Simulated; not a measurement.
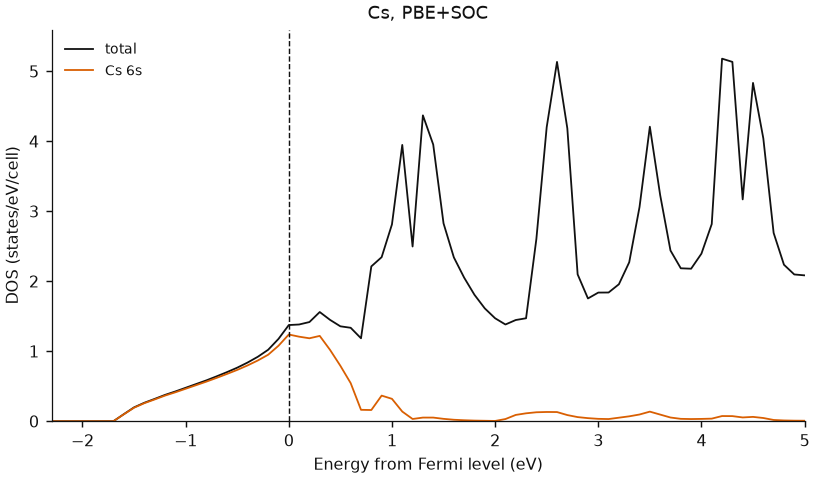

Density of states of Cs, space group Fm-3m, 1 atom in the cell, fcc type. Level of theory: DFT PBE, spin-orbit coupling, plane waves, PAW, 10×10×10 k mesh, Gaussian smearing of 0.05 eV. Energies are counted from the Fermi level. The partial curves are projected on Löwdin-orthogonalised atomic shells; they sum to less than the total at higher energies, where shells without a projector contribute.

It is a metal. The density of states at the Fermi level is about 1.3 per eV and cell (mean within 0.25 eV). By projected weight, the states within 0.3 eV of the Fermi level are Cs 6s almost alone.

The PBE single point with spin-orbit coupling behind this took 36 s (wall time) on 4 threads (processor not recorded). The program was a development build.
